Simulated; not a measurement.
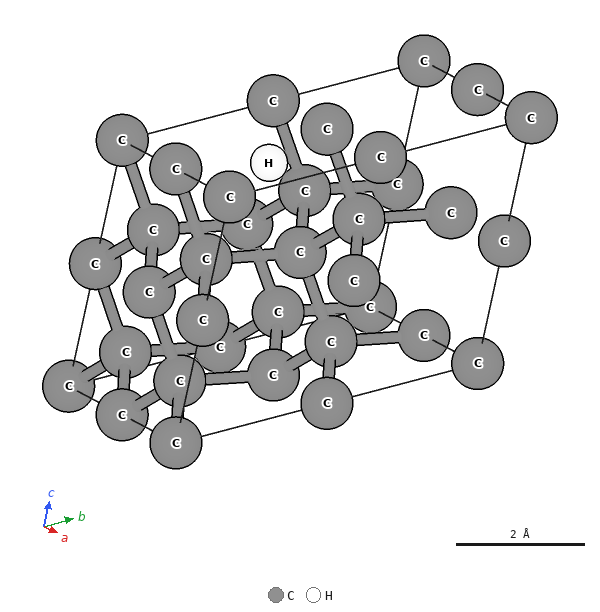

The starting structure (ball-and-stick view of the cell of the calculation, seen slightly off an axis). An atom can appear more than once, as a periodic image.

**Nudged elastic band, with input and output: C₁₆H (part 1 of 2)**

C₁₆H (defect cell, 17 atoms in the cell), computed with DFT PBE, scalar-relativistic, plane waves, PAW, spin-polarised.

One setting was made poor on purpose. It belongs to a series of runs on one base structure; here: band between the two ends.

### The program's output
```
Warning: neb: disabling space-group detection — the band's intermediate images generally break the endpoint symmetry, so no spatial operation reduces the k-mesh or symmetrises the density, except that a semilocal band can use its path's symmetry ahead of convergence; time reversal is kept, so that k and −k are solved as one point where they differ and the mesh holds both, and exact exchange and, on two spinor components, a DFT+U term hold to it where the run has them: on two components no moment then forms, and a state that bears one, which a typed moment (crystal.atoms[].spin; refused beside efield: under a hybrid functional) reaches, can lie lower, under hf by electronvolts; crystal.symmetry.detect: false (a key that needs symmetry detection or time reversal refuses this as the deck is read) with time_reversal: false beside it drops time reversal too
Engine: dft, x86_64-unknown-linux-gnu
Pseudopotentials: kind: paw
Pseudopotential: C, paw, valence charge 4, recommended cutoff 420 eV (normal), C.paw
Pseudopotential: H, paw, valence charge 1, recommended cutoff 420 eV (normal), H.paw
Functional definition: PBE
  parameter kappa = 0.804
  parameter beta = 0.06672455060314922
  exchange = pbe_x(kappa = kappa, mu = beta*pi^2/3)
  correlation = pbe_c(beta = beta)
parallel-image band execution: 2 concurrent image workers
NEB image 0
Crystal: 17 atoms, lattice volume = 90.999 Å³
Basis set: ecut = 420 eV, 1807 PW (Γ), exchange–correlation on 72×72×72 points (8 copies of the dense FFT grid, shifted against one another)
Bands: 50, of which v1, the nominal top of the filled ones, is band 33 counted from 1 (32 counted from 0)
Symmetry: 1 space group operations
k-points: 14 of 27 (time reversal used)
Non-local potential: C, projectors of the file, l = 0: 2, l = 1: 2, l = 2: 1
Non-local potential: H, projectors of the file, l = 0: 2, l = 1: 1
PAW form: soft (Blöchl's): semilocal exchange-correlation on the pseudo side does not see the compensation charge
PAW one-centre angular grid: C, 110 points (default); XC on 64 Gauss nodes
PAW one-centre angular grid: H, 110 points (default); XC on 64 Gauss nodes
Initial density: superposition of atomic densities (chi_scale 0.1, normalization cell)
Starting moments: Σ|m| = 0.44 μB on 2 of 17 sites
Initial wavefunctions: pseudopotential atomic-orbital guess
Functional: x = pbe(κ = 0.804, μ = 0.2195149727645171), c = pbe(β = 0.06672455060314922)
SCF iter   1: F=—  HF=-4026.497579 eV  |F-HF|=—  |Δ(HF+E_count)|=         —  Δρ=6.91e-2 (↑6.88e-2 ↓6.91e-2)  dr2=1.22e1  dr2_m=2.28e-2  M=0.111 μB ∫|m|=0.133 μB  β_m=0.30  ethr=3.10e-3  ⟨swp⟩=6.9  Hψ=6443  notcnv=0  defer=37
preconditioner: auto → Kerker (q_TF=auto, 2.580 Å⁻¹)  [metal: Δε(μ)=0.000 eV  Ē_g=17.186 eV  σ=0.050 eV  W_gap=0.00  n_scr=26 (ndim 8)  ℏωp=31.4 eV  f_vac=0.000  D(μ)=2.51/eV (n_scr^D=14)]
spin=Collinear: Kerker preconditioning applied to the charge; magnetization (m = ρ↑ − ρ↓) channel mixes plain (no charge-response kernel on spin).
SCF iter   2: F=—  HF=-4025.006149 eV  |F-HF|=—  |Δ(HF+E_count)|=    1.49e0  Δρ=5.24e-2 (↑5.21e-2 ↓5.24e-2)  dr2=7.23e0  dr2_m=1.31e-2  M=0.111 μB ∫|m|=0.127 μB  β_m=0.30  ethr=3.10e-3  ⟨swp⟩=2.0  Hψ=1812  notcnv=0  defer=300
SCF iter   3: F=—  HF=-4022.432660 eV  |F-HF|=—  |Δ(HF+E_count)|=    2.57e0  Δρ=9.52e-3 (↑8.29e-3 ↓9.52e-3)  dr2=1.20e-1  dr2_m=7.54e-3  M=0.111 μB ∫|m|=0.123 μB  β_m=0.30  ethr=3.10e-3  ⟨swp⟩=2.9  Hψ=2338  notcnv=0  defer=300
SCF iter   4: F=—  HF=-4022.539333 eV  |F-HF|=—  |Δ(HF+E_count)|=   1.07e-1  Δρ=7.43e-3 (↑6.54e-3 ↓7.43e-3)  dr2=7.05e-2  dr2_m=4.39e-3  M=0.111 μB ∫|m|=0.121 μB  β_m=0.30  ethr=1.84e-4  ⟨swp⟩=3.1  Hψ=1839  notcnv=0  defer=286
SCF iter   5: F=—  HF=-4022.671068 eV  |F-HF|=—  |Δ(HF+E_count)|=   1.32e-1  Δρ=2.22e-3 (↑2.22e-3 ↓1.81e-3)  dr2=1.68e-3  dr2_m=2.73e-3  M=0.111 μB ∫|m|=0.119 μB  β_m=0.30  ethr=1.08e-4  ⟨swp⟩=2.0  Hψ=2228  notcnv=0  defer=286
SCF iter   6: F=—  HF=-4022.676038 eV  |F-HF|=—  |Δ(HF+E_count)|=   4.97e-3  Δρ=1.64e-3 (↑1.64e-3 ↓1.36e-3)  dr2=7.21e-4  dr2_m=1.59e-3  M=0.111 μB ∫|m|=0.119 μB  β_m=0.30  ethr=2.58e-6  ⟨swp⟩=2.2  Hψ=1895  notcnv=0  defer=286
SCF iter   7: F=—  HF=-4022.680156 eV  |F-HF|=—  |Δ(HF+E_count)|=   4.12e-3  Δρ=1.11e-3 (↑1.11e-3 ↓1.01e-3)  dr2=7.16e-5  dr2_m=9.11e-4  M=0.111 μB ∫|m|=0.118 μB  β_m=0.30  ethr=1.11e-6  ⟨swp⟩=2.0  Hψ=2027  notcnv=0  defer=286
Mixer restart at iter 7: flushing history
spin-set hold released at iteration 7 (site moments contracting): the magnetisation degrees of freedom join the quasi-Newton model from the next iteration; the mixer history was flushed
SCF iter   8: F=—  HF=-4022.680752 eV  |F-HF|=—  |Δ(HF+E_count)|=   5.96e-4  Δρ=8.47e-4 (↑8.47e-4 ↓7.78e-4)  dr2=4.26e-5  dr2_m=5.37e-4  M=0.111 μB ∫|m|=0.117 μB  β_m=0.65  ethr=1.10e-7  ⟨swp⟩=2.6  Hψ=2107  notcnv=0  defer=286
SCF iter   9: F=—  HF=-4022.681581 eV  |F-HF|=—  |Δ(HF+E_count)|=   8.29e-4  Δρ=4.63e-5 (↑4.63e-5 ↓4.12e-5)  dr2=1.74e-6  dr2_m=1.36e-6  M=0.111 μB ∫|m|=0.116 μB  β_m=0.79  ethr=6.55e-8  ⟨swp⟩=2.8  Hψ=2336  notcnv=0  defer=286
SCF iter  10: F=—  HF=-4022.681584 eV  |F-HF|=—  |Δ(HF+E_count)|=   2.79e-6  Δρ=1.35e-5 (↑1.35e-5 ↓1.05e-5)  dr2=4.12e-7  dr2_m=6.82e-8  M=0.111 μB ∫|m|=0.116 μB  β_m=0.89  ethr=2.67e-9  ⟨swp⟩=2.3  Hψ=2159  notcnv=0  defer=286
iter 11 did not close the SCF: its close was put off for a magnetic moment that had not settled (scf_convergence_deferred on its scf_iter line)
SCF iter  11: F=-4022.681584 eV  HF=-4022.681584 eV  |F-HF|=2.37e-8  |Δ(HF+E_count)|=   6.81e-8  Δρ=3.02e-6 (↑2.43e-6 ↓3.02e-6)  dr2=4.31e-8  dr2_m=1.27e-9  M=0.111 μB ∫|m|=0.116 μB  β_m=0.95  ethr=1.54e-10  ⟨swp⟩=4.0  Hψ=3925  notcnv=0
iter 12 did not close the SCF: its close was put off for a magnetic moment that had not settled (scf_convergence_deferred on its scf_iter line)
SCF iter  12: F=-4022.681584 eV  HF=-4022.681584 eV  |F-HF|=2.17e-9  |Δ(HF+E_count)|=   7.15e-9  Δρ=1.04e-6 (↑1.02e-6 ↓1.04e-6)  dr2=3.69e-9  dr2_m=1.50e-10  M=0.111 μB ∫|m|=0.116 μB  β_m=0.90  ethr=6.63e-11  ⟨swp⟩=2.0  Hψ=3538  notcnv=0
SCF iter  13: F=-4022.681584 eV  HF=-4022.681584 eV  |F-HF|=3.64e-12  |Δ(HF+E_count)|=  6.81e-10  Δρ=3.11e-7 (↑3.11e-7 ↓2.20e-7)  dr2=1.54e-10  dr2_m=3.47e-11  M=0.111 μB ∫|m|=0.116 μB  ethr=5.68e-12  ⟨swp⟩=1.0  Hψ=3468  notcnv=0
SCF 1 converged in 13 iterations: F = -4022.681584 eV  dr2 = 1.54e-10
  greatest PAW one-centre occupation: 0.660 electrons in one spin orbital (limit 2), on the C atom at site 13 (counted from 0), in its partial waves of l = 0
NSCF: frozen V_eff on 14 k-points
NEB image 4
SCF iter   1: F=—  HF=-4026.499506 eV  |F-HF|=—  |Δ(HF+E_count)|=         —  Δρ=6.91e-2 (↑6.88e-2 ↓6.91e-2)  dr2=1.22e1  dr2_m=2.32e-2  M=0.111 μB ∫|m|=0.133 μB  β_m=0.30  ethr=3.10e-3  ⟨swp⟩=6.9  Hψ=6435  notcnv=0  defer=36
preconditioner: auto → Kerker (q_TF=auto, 2.580 Å⁻¹)  [metal: Δε(μ)=0.000 eV  Ē_g=17.188 eV  σ=0.050 eV  W_gap=0.00  n_scr=26 (ndim 8)  ℏωp=31.4 eV  f_vac=0.000  D(μ)=2.51/eV (n_scr^D=14)]
spin=Collinear: Kerker preconditioning applied to the charge; magnetization (m = ρ↑ − ρ↓) channel mixes plain (no charge-response kernel on spin).
SCF iter   2: F=—  HF=-4025.009064 eV  |F-HF|=—  |Δ(HF+E_count)|=    1.49e0  Δρ=5.24e-2 (↑5.21e-2 ↓5.24e-2)  dr2=7.23e0  dr2_m=1.35e-2  M=0.111 μB ∫|m|=0.126 μB  β_m=0.30  ethr=3.10e-3  ⟨swp⟩=2.0  Hψ=1812  notcnv=0  defer=300
SCF iter   3: F=—  HF=-4022.433771 eV  |F-HF|=—  |Δ(HF+E_count)|=    2.58e0  Δρ=9.57e-3 (↑8.29e-3 ↓9.57e-3)  dr2=1.19e-1  dr2_m=7.77e-3  M=0.111 μB ∫|m|=0.122 μB  β_m=0.30  ethr=3.10e-3  ⟨swp⟩=3.0  Hψ=2344  notcnv=0  defer=300
SCF iter   4: F=—  HF=-4022.541281 eV  |F-HF|=—  |Δ(HF+E_count)|=   1.08e-1  Δρ=7.46e-3 (↑6.54e-3 ↓7.46e-3)  dr2=7.02e-2  dr2_m=4.55e-3  M=0.111 μB ∫|m|=0.120 μB  β_m=0.30  ethr=1.83e-4  ⟨swp⟩=3.0  Hψ=1836  notcnv=0  defer=286
SCF iter   5: F=—  HF=-4022.673365 eV  |F-HF|=—  |Δ(HF+E_count)|=   1.32e-1  Δρ=2.29e-3 (↑2.29e-3 ↓1.77e-3)  dr2=1.55e-3  dr2_m=2.83e-3  M=0.111 μB ∫|m|=0.118 μB  β_m=0.30  ethr=1.08e-4  ⟨swp⟩=2.1  Hψ=2231  notcnv=0  defer=286
SCF iter   6: F=—  HF=-4022.678515 eV  |F-HF|=—  |Δ(HF+E_count)|=   5.15e-3  Δρ=1.70e-3 (↑1.70e-3 ↓1.34e-3)  dr2=6.84e-4  dr2_m=1.66e-3  M=0.111 μB ∫|m|=0.118 μB  β_m=0.30  ethr=2.39e-6  ⟨swp⟩=2.2  Hψ=1889  notcnv=0  defer=286
SCF iter   7: F=—  HF=-4022.682808 eV  |F-HF|=—  |Δ(HF+E_count)|=   4.29e-3  Δρ=1.13e-3 (↑1.13e-3 ↓1.04e-3)  dr2=7.19e-5  dr2_m=9.56e-4  M=0.111 μB ∫|m|=0.117 μB  β_m=0.30  ethr=1.05e-6  ⟨swp⟩=2.0  Hψ=2027  notcnv=0  defer=286
Mixer restart at iter 7: flushing history
[...]
spin-set hold released at iteration 7 (site moments contracting): the magnetisation degrees of freedom join the quasi-Newton model from the next iteration; the mixer history was flushed
  greatest PAW one-centre occupation: 0.659 electrons in one spin orbital (limit 2), on the C atom at site 2 (counted from 0), in its partial waves of l = 0
NSCF: frozen V_eff on 14 k-points
NEB end point (image 0): max|allowed force component| = 1.565e-1 eV/Å (the criterion of neb.relax_end_points is 4.000e-2)
NEB end point (image 4): max|allowed force component| = 3.270e-3 eV/Å (the criterion of neb.relax_end_points is 4.000e-2)
NEB image 1
preconditioner: auto → Resta (q_TF=auto, 2.580 Å⁻¹)  ε∞=4.3  [insulator: Δε(μ)=0.166 eV  Ē_g=17.196 eV  σ=0.050 eV  W_gap=0.57  n_scr=26 (ndim 8)  ℏωp=31.4 eV  f_vac=0.000  D(μ)=3.29/eV (n_scr^D=26)  ε∞_Penn≈4.3]
spin=Collinear: Resta preconditioning applied to the charge; magnetization (m = ρ↑ − ρ↓) channel mixes plain (no charge-response kernel on spin).
Mixer restart at iter 7: flushing history
spin-set hold released at iteration 7 (site moments contracting): the magnetisation degrees of freedom join the quasi-Newton model from the next iteration; the mixer history was flushed
NEB image 2
preconditioner: auto → Kerker (q_TF=auto, 2.580 Å⁻¹)  [metal: Δε(μ)=0.000 eV  Ē_g=17.220 eV  σ=0.050 eV  W_gap=0.00  n_scr=26 (ndim 8)  ℏωp=31.4 eV  f_vac=0.000  D(μ)=2.51/eV (n_scr^D=14)]
spin=Collinear: Kerker preconditioning applied to the charge; magnetization (m = ρ↑ − ρ↓) channel mixes plain (no charge-response kernel on spin).
Mixer restart at iter 14: flushing history
spin-set hold released at iteration 14 (site moments contracting): the magnetisation degrees of freedom join the quasi-Newton model from the next iteration; the mixer history was flushed
  greatest PAW one-centre occupation: 0.654 electrons in one spin orbital (limit 2), on the C atom at site 13 (counted from 0), in its partial waves of l = 0
NEB image 3
preconditioner: auto → Resta (q_TF=auto, 2.580 Å⁻¹)  ε∞=4.3  [insulator: Δε(μ)=0.190 eV  Ē_g=17.198 eV  σ=0.050 eV  W_gap=0.62  n_scr=26 (ndim 8)  ℏωp=31.4 eV  f_vac=0.000  D(μ)=3.65/eV (n_scr^D=26)  ε∞_Penn≈4.3]
spin=Collinear: Resta preconditioning applied to the charge; magnetization (m = ρ↑ − ρ↓) channel mixes plain (no charge-response kernel on spin).
Mixer restart at iter 7: flushing history
spin-set hold released at iteration 7 (site moments contracting): the magnetisation degrees of freedom join the quasi-Newton model from the next iteration; the mixer history was flushed
  greatest PAW one-centre occupation: 0.660 electrons in one spin orbital (limit 2), on the C atom at site 2 (counted from 0), in its partial waves of l = 0
NEB iter   1: max|band force component| = 9.050e-1 eV/Å  barrier→ = 0.6757 eV  barrier← = 0.6784 eV  Δτ_max = 0.0172 Å  (71 SCF iters)
  M     (μB):  +0.1110  +0.1103  +0.1086  +0.1099  +0.1110
  M_abs (μB):   0.1158   0.1135   0.1116   0.1131   0.1159
NEB image 1
Initial density: handed on by an earlier stage of this run
Starting moments: Σ|m| = 0.44 μB on 2 of 17 sites; this step starts from the density that it was given
Initial wavefunctions: those handed on with the density
preconditioner: auto → Resta (q_TF=auto, 2.580 Å⁻¹)  ε∞=4.4  [insulator: Δε(μ)=0.595 eV  Ē_g=17.087 eV  σ=0.050 eV  W_gap=0.55  n_scr=26 (ndim 8)  ℏωp=31.4 eV  f_vac=0.000  D(μ)=3.20/eV (n_scr^D=26)  ε∞_Penn≈4.4]
spin=Collinear: Resta preconditioning applied to the charge; magnetization (m = ρ↑ − ρ↓) channel mixes plain (no charge-response kernel on spin).
NEB image 2
preconditioner: auto → Resta (q_TF=auto, 2.580 Å⁻¹)  ε∞=4.4  [insulator: Δε(μ)=0.200 eV  Ē_g=17.089 eV  σ=0.050 eV  W_gap=0.50  n_scr=26 (ndim 8)  ℏωp=31.4 eV  f_vac=0.000  D(μ)=2.60/eV (n_scr^D=14)  ε∞_Penn≈4.4]
spin=Collinear: Resta preconditioning applied to the charge; magnetization (m = ρ↑ − ρ↓) channel mixes plain (no charge-response kernel on spin).
NEB image 3
preconditioner: auto → Resta (q_TF=auto, 2.580 Å⁻¹)  ε∞=4.4  [insulator: Δε(μ)=0.596 eV  Ē_g=17.088 eV  σ=0.050 eV  W_gap=0.54  n_scr=26 (ndim 8)  ℏωp=31.4 eV  f_vac=0.000  D(μ)=3.10/eV (n_scr^D=14)  ε∞_Penn≈4.4]
spin=Collinear: Resta preconditioning applied to the charge; magnetization (m = ρ↑ − ρ↓) channel mixes plain (no charge-response kernel on spin).
NEB iter   2: max|band force component| = 3.890e-1 eV/Å  barrier→ = 0.6228 eV  barrier← = 0.6255 eV  CI = image 2  Δτ_max = 0.0087 Å  (19 SCF iters)
  M     (μB):  +0.1110  +0.1097  +0.1090  +0.1094  +0.1110
  M_abs (μB):   0.1158   0.1129   0.1120   0.1128   0.1159
NEB image 1
preconditioner: auto → Resta (q_TF=auto, 2.580 Å⁻¹)  ε∞=4.4  [insulator: Δε(μ)=0.594 eV  Ē_g=17.084 eV  σ=0.050 eV  W_gap=0.52  n_scr=26 (ndim 8)  ℏωp=31.4 eV  f_vac=0.000  D(μ)=2.89/eV (n_scr^D=14)  ε∞_Penn≈4.4]
spin=Collinear: Resta preconditioning applied to the charge; magnetization (m = ρ↑ − ρ↓) channel mixes plain (no charge-response kernel on spin).
  greatest PAW one-centre occupation: 0.659 electrons in one spin orbital (limit 2), on the C atom at site 13 (counted from 0), in its partial waves of l = 0
NEB image 2
preconditioner: auto → Resta (q_TF=auto, 2.580 Å⁻¹)  ε∞=4.4  [insulator: Δε(μ)=0.191 eV  Ē_g=17.079 eV  σ=0.050 eV  W_gap=0.50  n_scr=26 (ndim 8)  ℏωp=31.4 eV  f_vac=0.000  D(μ)=2.59/eV (n_scr^D=14)  ε∞_Penn≈4.4]
spin=Collinear: Resta preconditioning applied to the charge; magnetization (m = ρ↑ − ρ↓) channel mixes plain (no charge-response kernel on spin).
  greatest PAW one-centre occupation: 0.655 electrons in one spin orbital (limit 2), on the C atom at site 13 (counted from 0), in its partial waves of l = 0
NEB image 3
preconditioner: auto → Resta (q_TF=auto, 2.580 Å⁻¹)  ε∞=4.4  [insulator: Δε(μ)=0.596 eV  Ē_g=17.084 eV  σ=0.050 eV  W_gap=0.52  n_scr=26 (ndim 8)  ℏωp=31.4 eV  f_vac=0.000  D(μ)=2.90/eV (n_scr^D=14)  ε∞_Penn≈4.4]
spin=Collinear: Resta preconditioning applied to the charge; magnetization (m = ρ↑ − ρ↓) channel mixes plain (no charge-response kernel on spin).
NEB image 1
NSCF: frozen V_eff on 14 k-points
NEB image 3
NSCF: frozen V_eff on 14 k-points
NEB image 2
NSCF: frozen V_eff on 14 k-points
the band table was solved once a step of the walk had ended and its energy, with any forces and stress, was formed, with the checks that follow a solve (5854 applications of the Hamiltonian). They found nothing against the state; the energy, forces and stress were not computed again (output.eigenvalues in the input reference)
NEB iter   3: max|band force component| = 2.358e-2 eV/Å  barrier→ = 0.6119 eV  barrier← = 0.6146 eV  CI = image 2  Δτ_max = 0.0000 Å  (19 SCF iters)
  M     (μB):  +0.1110  +0.1091  +0.1093  +0.1091  +0.1110
  M_abs (μB):   0.1158   0.1125   0.1123   0.1125   0.1159
```

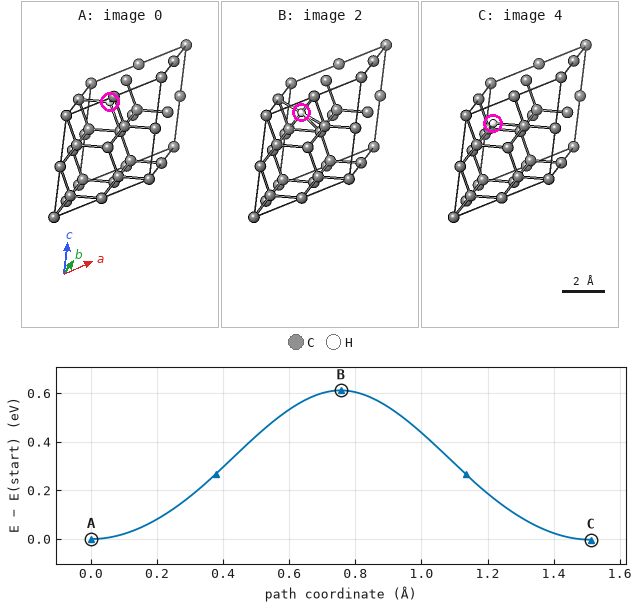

Images of the last band (counted from 0; ball-and-stick, reduced simulation cell, seen slightly off an axis), with the moving atom and its periodic copies ringed, above the energy along the path; the line is a cubic interpolation that uses the forces. The highest image is number 2, 0.612 eV above the start and 0.615 eV above the end (the climbing image); the end lies 0.003 eV below the start. The path is 1.51 Å long, and H17 moves most (1.55 Å). The band converged in 3 iterations. The end points carry forces over 0.1 eV/Å, so they aren't fully relaxed minima and the barriers are approximate.

```
Magnetization: 0.1093 μB (32.5547 up, 32.4453 down)
Absolute magnetization: 0.1123 μB (∫|ρ↑−ρ↓|, with the PAW one-centre terms)
Spin contamination: 0.0003 ħ² per cell (⟨S²⟩ above its minimum at these occupations)
Per-site moments (μB) at R_I (Å): [(0.000335482833637168, 0.6350855931766682), (0.002527988037298119, 0.6220492696068408), (0.006436979340433019, 0.629609226780205), (0.0007543248793039053, 0.6364003090619188), (0.0025278322757347742, 0.6220860387800792), (0.0003354136762380773, 0.6350855931766682), (0.0003355686645437047, 0.6350851766940244), (0.002523698452814537, 0.6221932248411021), (0.0025263060490600814, 0.6221758553071531), (0.0003354244067563813, 0.6350856827617242), (0.0003354937185325886, 0.6350848315397745), (0.002525055963166521, 0.6222700431202004), (0.0007507304611149045, 0.636450667547334), (0.0064447810799244274, 0.6295626968156024), (0.0025303704935920055, 0.622282064003328), (0.000335261533880127, 0.6350848315397745), (0.029494678276635128, 0.6220492696068408)]
Free energy (F): -4022.069695 eV
Harris-Foulkes:  -4022.069695 eV  (|F-HF|=3.91e-10)
Internal energy: -4022.066468 eV  (E = F + TS)
E sigma→0 (E₀):  -4022.068082 eV
Entropy (-TS):   -0.003228 eV (-0.190 meV/atom)
Fermi energy:    17.090153 eV
--- Per-component energies (eV) ---
  E_band       = 292.824360
  E_kinetic    = 1498.414458
  E_local      = -966.052006  (includes V_loc(G=0)·N_el)
  E_nonlocal   = 429.922210
  E_hartree    = 210.365009
  E_xc         = -791.577010
  E_vxc        = -983.583689  (∫ρ·V_xc dr)
  E_paw        = -1587.568629  (= ΣΔE_a)
  E_vpaw       = -106.605601  (= ΣTr[D̂ρ^β])
  E_aug_tail   = -0.001040  (compensation charges beyond the density's cutoff)
  E_ewald      = -2815.569461
  E_smearing   = -0.003228  (= −TS)
  E_closure    = 0.000000  (closes the sum)
  Σ components = -4022.069695   (vs F -4022.069695, Δ=0.00e0)
```

Time and hardware: the PBE path search behind this (17 atoms in its input) needed 1.7 min of wall time on 2 threads of AMD EPYC 7B13 (Zen 3), with a peak memory of 0.73 GiB. Launch command: `dft run input.yaml --threads 2 --pin off --max-ram 5120MiB --backend cpu --events-out ev --progress --plain --runs-dir out`. The host was shared, and the program was a development build.
